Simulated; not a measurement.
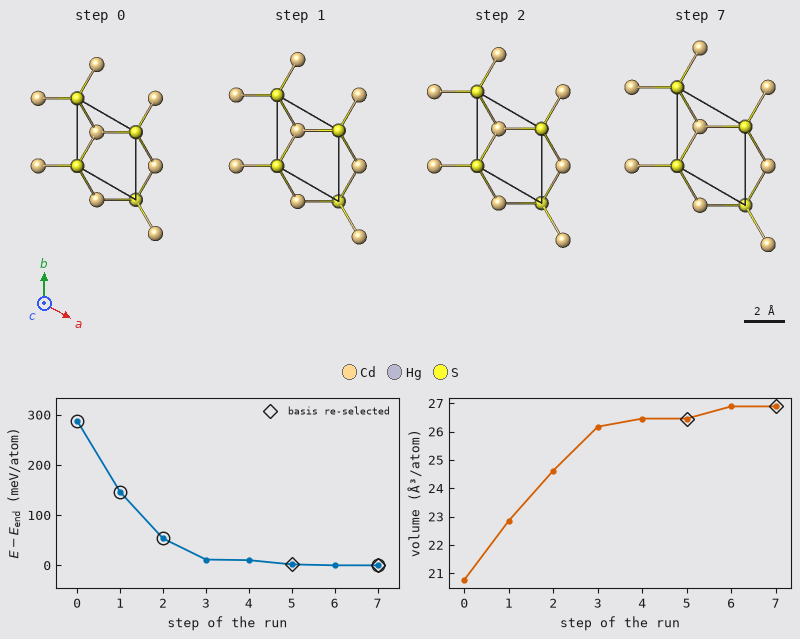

Frames of a relaxation of crystalline CdHgS$_{2}$ (a generated structure, set up in P-6m2) (coarse preliminary run), marked on the history of the run. A ball-and-stick model of the cell of the calculation, seen along the c axis.

All numbers below come from DFT PBE, scalar-relativistic, plane waves, PAW. Settings: plane-wave cutoff 420 eV; k-point mesh 6 × 6 × 2; occupations gaussian; smearing width 0.1 eV; no spin polarisation; cell and atoms relaxed; force threshold 0.04 eV/Å; at most 70 steps.

### What happens along the run?

The energy falls by 288 meV per atom in 5 accepted moves (7 points after the start). The largest force component goes from 0.065 to 0.014 eV/Å. Pressure: 11.14 GPa at the start and 0.33 GPa at the end. The SCF was repeated twice at an unchanged geometry on a basis and grid sized afresh for the cell, which shifted the energy by 8.4 meV per atom at most. The largest moves relative to the cell, 0.084 Å, are those of S atoms. Cd and Hg stay in place. The volume changes by +29.4 %, with a = b 3.458 → 4.021 Å (+16.3 %), c 8.023 → 7.680 Å (−4.3 %). Some distances before and after: Cd–S 2.600 → 2.770 Å, Hg–S 2.346 → 2.330 Å. Bond angles that change, for instance: S–Cd–S 79.7° → 66.1°, Cd–S–Cd 83.4° → 93.1°, S–Cd–S 83.4° → 93.1°. The space group stays P-6m2 (No. 187). Cost: 27 s on 1 thread of Intel(R) Xeon(R) Platinum 8488C (Sapphire Rapids) (shared host), peak memory 0.44 GiB. From step 0 to 1: S atoms move most (0.02 Å), volume +10.0 %, energy −142 meV per atom. From step 1 to 2: S atoms move most (0.04 Å), volume +7.7 %, energy −92.7 meV per atom. From step 2 to 7: S atoms move most (0.02 Å), volume +9.2 %, energy −53.6 meV per atom.

```
step  E − E(0), meV/atom  largest force component, eV/Å  pressure, GPa  volume, Å³/atom                      note
   0                0.00                         0.0647          11.14           20.771                          
   1             -141.67                         0.0554           4.96           22.858                          
   2             -234.39                         0.2767           1.99           24.624                          
   3             -276.42                         0.2243           0.52           26.173                          
   4             -277.64                         0.0213           0.08           26.459                          
   5             -286.08                         0.0246           0.73           26.459  same geometry, new basis
   6             -287.92                         0.0141           0.33           26.888                          
   7             -288.00                         0.0142           0.33           26.888  same geometry, new basis
```

Limits of the set-up: the k-point mesh is coarse for a cell with partly filled bands.
